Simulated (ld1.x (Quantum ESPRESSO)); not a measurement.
## Pseudopotential generation, with input and output: Bi

- system: bismuth (Bi, Z = 83), core [Xe], reference valence 4f14 5d10 6s2 6p3, valence charge 29.
- method: TM potential, PBE, fully relativistic, made with ld1.x (Quantum ESPRESSO) 7.5

Input file:
```
 &input
   title='Bi', zed=83., rel=2, dft='PBE', iswitch=3,
   config='[Xe] 4f14 5d10 6s2 6p3', rel_dist='average',
   nld=7, rlderiv=2.05, eminld=-13.0, emaxld=5.0, deld=0.04
 /
 &inputp
   pseudotype=2, tm=.true., lloc=0,
   nlcc=.false.,
   file_pseudopw='Bi.UPF', file_wfcaegen='ae.wfc', file_wfcncgen='nc.wfc', file_beta='beta', file_chi='chi'
 /
4
6P  2  1   3.00   0.00  1.90  1.90  0.0
5D  3  2  10.00   0.00  1.30  1.30  0.0
4F  4  3  14.00   0.00  0.90  0.90  0.0
6S  1  0   2.00   0.00  1.80  1.80  0.0
 &test
   configts(1)='4f14 5d10 6s2 6p3'
 /
```

Hardware: 1 CPU thread, shared host.

Command:
```bash
ld1.x < Bi.in > Bi.out
```

Output:
```
     Program LD1 v.7.5
     --------------------------- All-electron run ----------------------------

     Bi
     dirac relativistic calculation

     atomic number is 83.00
     dft =PBE   lsd =0 sic =0 latt =0  beta=0.20 tr2=1.0E-14
     Exchange-correlation= PBE
                           (   1   4   3   4   0   0   0)
     mesh =1283 r(mesh) = 100.09897 a.u. xmin = -7.00 dx = 0.01250
     1 Ry =  13.60569312 eV, c = 137.03599908

     n l j   nl                  e(Ry)          e(Ha)          e(eV)
     Spin orbit split results
     1 0 0.5 1S 1( 2.00)     -6653.2749     -3326.6374    -90522.4159
     2 0 0.5 2S 1( 2.00)     -1194.2912      -597.1456    -16249.1596
     2 1 0.5 2P 1( 2.00)     -1147.2641      -573.6321    -15609.3238
     2 1 1.5 2P 1( 4.00)      -976.7325      -488.3663    -13289.1227
     3 0 0.5 3S 1( 2.00)      -288.2370      -144.1185     -3921.6640
     3 1 0.5 3P 1( 2.00)      -267.0313      -133.5156     -3633.1456
     3 1 1.5 3P 1( 4.00)      -228.8476      -114.4238     -3113.6298
     4 0 0.5 4S 1( 2.00)       -66.1485       -33.0743      -899.9965
     4 1 0.5 4P 1( 2.00)       -56.9338       -28.4669      -774.6231
     4 1 1.5 4P 1( 4.00)       -47.5242       -23.7621      -646.5991
     3 2 1.5 3D 1( 4.00)      -194.1892       -97.0946     -2642.0787
     3 2 2.5 3D 1( 6.00)      -186.0967       -93.0483     -2531.9745
     5 0 0.5 5S 1( 2.00)       -11.5544        -5.7772      -157.2051
     5 1 0.5 5P 1( 2.00)        -8.3633        -4.1816      -113.7881
     5 1 1.5 5P 1( 4.00)        -6.5520        -3.2760       -89.1448
     4 2 1.5 4D 1( 4.00)       -32.5632       -16.2816      -443.0454
     4 2 2.5 4D 1( 6.00)       -30.8075       -15.4038      -419.1578
     4 3 2.5 4F 1( 6.00)       -11.3949        -5.6974      -155.0352
     4 3 3.5 4F 1( 8.00)       -10.9914        -5.4957      -149.5455
     5 2 1.5 5D 1( 4.00)        -2.1122        -1.0561       -28.7383
     5 2 2.5 5D 1( 6.00)        -1.8920        -0.9460       -25.7422
     6 0 0.5 6S 1( 2.00)        -1.0581        -0.5290       -14.3956
     6 1 0.5 6P 1( 1.00)        -0.4401        -0.2200        -5.9877
     6 1 1.5 6P 1( 2.00)        -0.2989        -0.1495        -4.0669
     Averaged results
     1 0     1S 1( 2.00)     -6653.2749     -3326.6374    -90522.4159
     2 0     2S 1( 2.00)     -1194.2912      -597.1456    -16249.1596
     2 1     2P 1( 6.00)     -1033.5764      -516.7882    -14062.5230
     3 0     3S 1( 2.00)      -288.2370      -144.1185     -3921.6640
     3 1     3P 1( 6.00)      -241.5755      -120.7877     -3286.8017
     4 0     4S 1( 2.00)       -66.1485       -33.0743      -899.9965
     4 1     4P 1( 6.00)       -50.6607       -25.3303      -689.2738
     3 2     3D 1(10.00)      -189.3337       -94.6668     -2576.0161
     5 0     5S 1( 2.00)       -11.5544        -5.7772      -157.2051
     5 1     5P 1( 6.00)        -7.1558        -3.5779       -97.3592
     4 2     4D 1(10.00)       -31.5098       -15.7549      -428.7128
     4 3     4F 1(14.00)       -11.1643        -5.5822      -151.8982
     5 2     5D 1(10.00)        -1.9801        -0.9900       -26.9406
     6 0     6S 1( 2.00)        -1.0581        -0.5290       -14.3956
     6 1     6P 1( 3.00)        -0.3460        -0.1730        -4.7072

     final scf error:  3.4E-15 reached in  26 iterations

     Etot =  -43162.936804 Ry,  -21581.468402 Ha, -587261.672437 eV

     Ekin =   50495.709085 Ry,   25247.854543 Ha,  687029.121845 eV
     Encl = -109458.045722 Ry,  -54729.022861 Ha,-1489252.579932 eV
     Eh   =   16596.651679 Ry,    8298.325839 Ha,  225808.949611 eV
     Exc  =    -797.251846 Ry,    -398.625923 Ha,  -10847.163960 eV

     normalization and overlap integrals

     s(1S/1S) =  1.000000  <r> =   0.0158  <r2> =    0.0003  r(max) =   0.0096
     s(2S/2S) =  1.000000  <r> =   0.0658  <r2> =    0.0052  r(max) =   0.0561
     s(2P/2P) =  1.000000  <r> =   0.0539  <r2> =    0.0036  r(max) =   0.0415
     s(2P/2P) =  1.000000  <r> =   0.0629  <r2> =    0.0048  r(max) =   0.0489
     s(3S/3S) =  1.000000  <r> =   0.1710  <r2> =    0.0336  r(max) =   0.1582
     s(3P/3P) =  1.000000  <r> =   0.1615  <r2> =    0.0305  r(max) =   0.1486
     s(3P/3P) =  1.000000  <r> =   0.1780  <r2> =    0.0368  r(max) =   0.1643
     s(4S/4S) =  1.000000  <r> =   0.3768  <r2> =    0.1605  r(max) =   0.3565
     s(4P/4P) =  1.000000  <r> =   0.3777  <r2> =    0.1625  r(max) =   0.3521
     s(4P/4P) =  1.000000  <r> =   0.4124  <r2> =    0.1933  r(max) =   0.3843
     s(3D/3D) =  1.000000  <r> =   0.1545  <r2> =    0.0280  r(max) =   0.1279
     s(3D/3D) =  1.000000  <r> =   0.1595  <r2> =    0.0297  r(max) =   0.1312
     s(5S/5S) =  1.000000  <r> =   0.8317  <r2> =    0.7749  r(max) =   0.7739
     s(5P/5P) =  1.000000  <r> =   0.8855  <r2> =    0.8837  r(max) =   0.8034
     s(5P/5P) =  1.000000  <r> =   0.9751  <r2> =    1.0721  r(max) =   0.8879
     s(4D/4D) =  1.000000  <r> =   0.4161  <r2> =    0.2000  r(max) =   0.3748
     s(4D/4D) =  1.000000  <r> =   0.4271  <r2> =    0.2105  r(max) =   0.3843
     s(4F/4F) =  1.000000  <r> =   0.4381  <r2> =    0.2291  r(max) =   0.3391
     s(4F/4F) =  1.000000  <r> =   0.4442  <r2> =    0.2356  r(max) =   0.3434
     s(5D/5D) =  1.000000  <r> =   1.2108  <r2> =    1.6970  r(max) =   1.0188
     s(5D/5D) =  1.000000  <r> =   1.2548  <r2> =    1.8260  r(max) =   1.0446
     s(6S/6S) =  1.000000  <r> =   2.1764  <r2> =    5.3674  r(max) =   1.8798
     s(6P/6P) =  1.000000  <r> =   2.7510  <r2> =    8.7588  r(max) =   2.2393
     s(6P/6P) =  1.000000  <r> =   3.2038  <r2> =   11.9475  r(max) =   2.5694

     ------------------------ End of All-electron run ------------------------

     --------------------- Generating NC pseudopotential ---------------------

      Generating local pot.: lloc=0, matching radius rcloc =   1.8000

     Fully relativistic calculation: |psi|^2

     Wfc 6P LC norm =  0.99993028 SC norm =  0.00006934 missing  0.00000038

     Wfc 6P LC norm =  0.99994985 SC norm =  0.00004322 missing  0.00000693

     Wfc 5D LC norm =  0.99963713 SC norm =  0.00036273 missing  0.00000013

     Wfc 5D LC norm =  0.99966032 SC norm =  0.00033728 missing  0.00000239

     Wfc 4F LC norm =  0.99834982 SC norm =  0.00165018 missing  0.00000000

     Wfc 4F LC norm =  0.99838362 SC norm =  0.00161638 missing  0.00000000

      Wfc   6P  rcut= 1.880  Using Troullier-Martins method

      Wfc   6P  rcut= 1.880  Using Troullier-Martins method

      Wfc   5D  rcut= 1.292  Using Troullier-Martins method

      Wfc   5D  rcut= 1.292  Using Troullier-Martins method

      Wfc   4F  rcut= 0.910  Using Troullier-Martins method

      Wfc   4F  rcut= 0.910  Using Troullier-Martins method

     ------------------- End of pseudopotential generation -------------------

     --------------------------- All-electron run ----------------------------

     Bi
     dirac relativistic calculation

     atomic number is 83.00
     dft =PBE   lsd =0 sic =0 latt =0  beta=0.20 tr2=1.0E-14
     Exchange-correlation= PBE
                           (   1   4   3   4   0   0   0)
     mesh =1283 r(mesh) = 100.09897 a.u. xmin = -7.00 dx = 0.01250
     1 Ry =  13.60569312 eV, c = 137.03599908

     n l j   nl                  e(Ry)          e(Ha)          e(eV)
     Spin orbit split results
     1 0 0.5 1S 1( 2.00)     -6653.2749     -3326.6374    -90522.4159
     2 0 0.5 2S 1( 2.00)     -1194.2912      -597.1456    -16249.1596
     2 1 0.5 2P 1( 2.00)     -1147.2641      -573.6321    -15609.3238
     2 1 1.5 2P 1( 4.00)      -976.7325      -488.3663    -13289.1227
     3 0 0.5 3S 1( 2.00)      -288.2370      -144.1185     -3921.6640
     3 1 0.5 3P 1( 2.00)      -267.0313      -133.5156     -3633.1456
     3 1 1.5 3P 1( 4.00)      -228.8476      -114.4238     -3113.6298
     4 0 0.5 4S 1( 2.00)       -66.1485       -33.0743      -899.9965
     4 1 0.5 4P 1( 2.00)       -56.9338       -28.4669      -774.6231
     4 1 1.5 4P 1( 4.00)       -47.5242       -23.7621      -646.5991
     3 2 1.5 3D 1( 4.00)      -194.1892       -97.0946     -2642.0787
     3 2 2.5 3D 1( 6.00)      -186.0967       -93.0483     -2531.9745
     5 0 0.5 5S 1( 2.00)       -11.5544        -5.7772      -157.2051
     5 1 0.5 5P 1( 2.00)        -8.3633        -4.1816      -113.7881
     5 1 1.5 5P 1( 4.00)        -6.5520        -3.2760       -89.1448
     4 2 1.5 4D 1( 4.00)       -32.5632       -16.2816      -443.0454
     4 2 2.5 4D 1( 6.00)       -30.8075       -15.4038      -419.1578
     4 3 2.5 4F 1( 6.00)       -11.3949        -5.6974      -155.0352
     4 3 3.5 4F 1( 8.00)       -10.9914        -5.4957      -149.5455
     5 2 1.5 5D 1( 4.00)        -2.1122        -1.0561       -28.7383
     5 2 2.5 5D 1( 6.00)        -1.8920        -0.9460       -25.7422
     6 0 0.5 6S 1( 2.00)        -1.0581        -0.5290       -14.3956
     6 1 0.5 6P 1( 1.00)        -0.4401        -0.2200        -5.9877
     6 1 1.5 6P 1( 2.00)        -0.2989        -0.1495        -4.0669
     Averaged results
     1 0     1S 1( 2.00)     -6653.2749     -3326.6374    -90522.4159
     2 0     2S 1( 2.00)     -1194.2912      -597.1456    -16249.1596
     2 1     2P 1( 6.00)     -1033.5764      -516.7882    -14062.5230
     3 0     3S 1( 2.00)      -288.2370      -144.1185     -3921.6640
     3 1     3P 1( 6.00)      -241.5755      -120.7877     -3286.8017
     4 0     4S 1( 2.00)       -66.1485       -33.0743      -899.9965
     4 1     4P 1( 6.00)       -50.6607       -25.3303      -689.2738
     3 2     3D 1(10.00)      -189.3337       -94.6668     -2576.0161
     5 0     5S 1( 2.00)       -11.5544        -5.7772      -157.2051
     5 1     5P 1( 6.00)        -7.1558        -3.5779       -97.3592
     4 2     4D 1(10.00)       -31.5098       -15.7549      -428.7128
     4 3     4F 1(14.00)       -11.1643        -5.5822      -151.8982
     5 2     5D 1(10.00)        -1.9801        -0.9900       -26.9406
     6 0     6S 1( 2.00)        -1.0581        -0.5290       -14.3956
     6 1     6P 1( 3.00)        -0.3460        -0.1730        -4.7072

     final scf error:  3.4E-15 reached in  26 iterations

     Etot =  -43162.936804 Ry,  -21581.468402 Ha, -587261.672437 eV

     Ekin =   50495.709085 Ry,   25247.854543 Ha,  687029.121845 eV
     Encl = -109458.045722 Ry,  -54729.022861 Ha,-1489252.579932 eV
     Eh   =   16596.651679 Ry,    8298.325839 Ha,  225808.949611 eV
     Exc  =    -797.251846 Ry,    -398.625923 Ha,  -10847.163960 eV

     normalization and overlap integrals

     s(1S/1S) =  1.000000  <r> =   0.0158  <r2> =    0.0003  r(max) =   0.0096
     s(2S/2S) =  1.000000  <r> =   0.0658  <r2> =    0.0052  r(max) =   0.0561
     s(2P/2P) =  1.000000  <r> =   0.0539  <r2> =    0.0036  r(max) =   0.0415
     s(2P/2P) =  1.000000  <r> =   0.0629  <r2> =    0.0048  r(max) =   0.0489
     s(3S/3S) =  1.000000  <r> =   0.1710  <r2> =    0.0336  r(max) =   0.1582
     s(3P/3P) =  1.000000  <r> =   0.1615  <r2> =    0.0305  r(max) =   0.1486
     s(3P/3P) =  1.000000  <r> =   0.1780  <r2> =    0.0368  r(max) =   0.1643
     s(4S/4S) =  1.000000  <r> =   0.3768  <r2> =    0.1605  r(max) =   0.3565
     s(4P/4P) =  1.000000  <r> =   0.3777  <r2> =    0.1625  r(max) =   0.3521
     s(4P/4P) =  1.000000  <r> =   0.4124  <r2> =    0.1933  r(max) =   0.3843
     s(3D/3D) =  1.000000  <r> =   0.1545  <r2> =    0.0280  r(max) =   0.1279
     s(3D/3D) =  1.000000  <r> =   0.1595  <r2> =    0.0297  r(max) =   0.1312
     s(5S/5S) =  1.000000  <r> =   0.8317  <r2> =    0.7749  r(max) =   0.7739
     s(5P/5P) =  1.000000  <r> =   0.8855  <r2> =    0.8837  r(max) =   0.8034
     s(5P/5P) =  1.000000  <r> =   0.9751  <r2> =    1.0721  r(max) =   0.8879
     s(4D/4D) =  1.000000  <r> =   0.4161  <r2> =    0.2000  r(max) =   0.3748
     s(4D/4D) =  1.000000  <r> =   0.4271  <r2> =    0.2105  r(max) =   0.3843
     s(4F/4F) =  1.000000  <r> =   0.4381  <r2> =    0.2291  r(max) =   0.3391
     s(4F/4F) =  1.000000  <r> =   0.4442  <r2> =    0.2356  r(max) =   0.3434
     s(5D/5D) =  1.000000  <r> =   1.2108  <r2> =    1.6970  r(max) =   1.0188
     s(5D/5D) =  1.000000  <r> =   1.2548  <r2> =    1.8260  r(max) =   1.0446
     s(6S/6S) =  1.000000  <r> =   2.1764  <r2> =    5.3674  r(max) =   1.8798
     s(6P/6P) =  1.000000  <r> =   2.7510  <r2> =    8.7588  r(max) =   2.2393
     s(6P/6P) =  1.000000  <r> =   3.2038  <r2> =   11.9475  r(max) =   2.5694

     ------------------------ End of All-electron run ------------------------

     Computing logarithmic derivative in   2.03894

       Warning: n=4, l=3 expected 0 nodes, found 1
       Setting wfc to zero for this iteration
       (This warning will only be printed once per wavefunction)

 %%%%%%%%%%%%%%%%%%%%%%%%%%%%%%%%%%%%%%%%%%%%%%%%%%%%%%%%%%%%%%%%%%%%%%%%%%%%%%
     Error in routine run_pseudo (1):
     Errors in PS-KS equation
 %%%%%%%%%%%%%%%%%%%%%%%%%%%%%%%%%%%%%%%%%%%%%%%%%%%%%%%%%%%%%%%%%%%%%%%%%%%%%%

     stopping ...
```

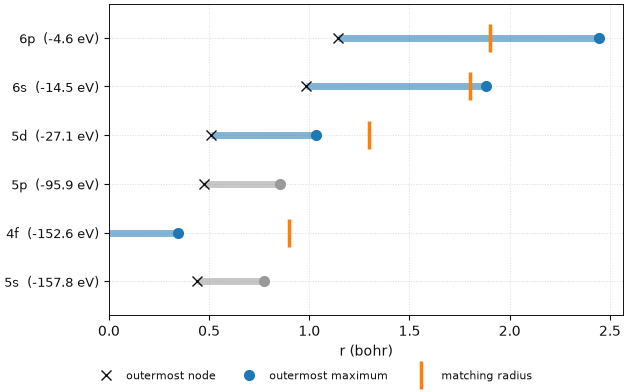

**Figure 1.** Outer shells of the all-electron reference atom: each bar runs from the outermost node (or the nucleus) to the outermost maximum of u(r); the tick is the radius chosen for the pseudo-wave. Shells without a tick have no pseudo-wave of their own. Levels, nodes and maxima are from ld1.x, scalar-relativistic.

- Radii against the shells: 4f: 0.90 bohr, outside the maximum; 5d: 1.30 bohr, outside the maximum; 6s: 1.80 bohr, between node and maximum; 6p: 1.90 bohr, between node and maximum.

What the run reported:

```
 quantity                value
  outcome  ended with an error
wall time               0.65 s
```

Diagnosis:

The generator stopped with the message “run_pseudo: Errors in PS-KS equation”. In words: the pseudo-atom solver did not find the valence states with the expected number of nodes, which is the usual sign of a ghost state.
